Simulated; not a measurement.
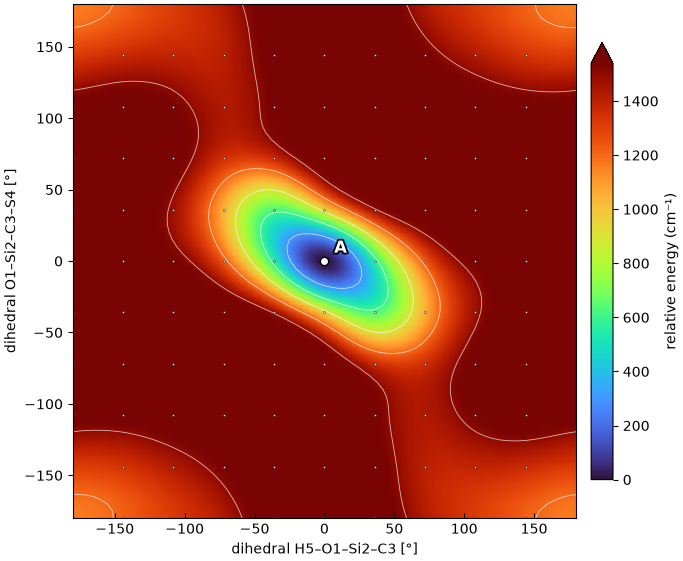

CH4OSSi, SMILES O[SiH2]C=S. Coordinates scanned: (1) dihedral H5–O1–Si2–C3; (2) dihedral O1–Si2–C3–S4. Nothing is relaxed (all other coordinates rigid). Grid: 10 × 10 points; 94 points were computed and 6 follow by symmetry. All energies are given in cm⁻¹ relative to the lowest grid point. These are results of RKS PBE0-D4/def2-TZVP, not measurements.

Drawn: a smooth colour map with a few white contour lines, dots at the grid points, one colour for all values above the top of the scale, the well A. Between grid points the surface is interpolated.

### Estimate the position of the minimum and the force constants in these coordinates. Take the well at A.

The interpolated minimum is at dihedral H5–O1–Si2–C3 ≈ 0°, dihedral O1–Si2–C3–S4 ≈ 0°. The curvatures there are about 0.48 eV/rad² and 0.91 eV/rad², with a cross term of about 0.24 eV/rad². Round the minimum the valley is somewhat tilted: raising dihedral H5–O1–Si2–C3 shifts the best value of dihedral O1–Si2–C3–S4 downwards (coupling k₁₂/√(k₁₁k₂₂) about 0.4). (1 eV is 8066 cm⁻¹.)

The run behind this (8 atoms in its input) took 7.5 min on one thread of Intel Xeon Platinum 8488C (Sapphire Rapids). The command was `dft run input.yaml --threads 1 --pin off --max-ram 2560MiB --backend cpu --events-out ev --progress --plain --runs-dir out`. The host was shared, so the time is rough. The program was a development build.
